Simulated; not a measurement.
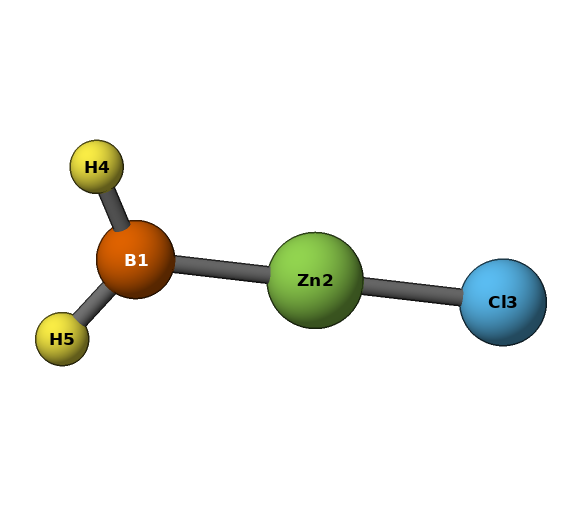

The questions are on Mulliken charges. Computed geometry: PBE-D4/def2-SVP optimisation. No frequency run is at hand to confirm it as a minimum. Method: RKS PBE-D4/def2-SVP.

List the Mulliken charges.

```json
{"atom": "B1", "value (e)": "−0.13"}
{"atom": "Zn2", "value (e)": "0.41"}
{"atom": "Cl3", "value (e)": "−0.34"}
{"atom": "H4", "value (e)": "0.03"}
{"atom": "H5", "value (e)": "0.03"}
```

Mulliken values depend strongly on the basis set and can even reverse the polarity of a bond.

Cost: a run of the calculation behind this (5 atoms in its input) took 3.4 s on 2 threads of AMD EPYC 9R45. The host was shared with other jobs. The program was a development build.
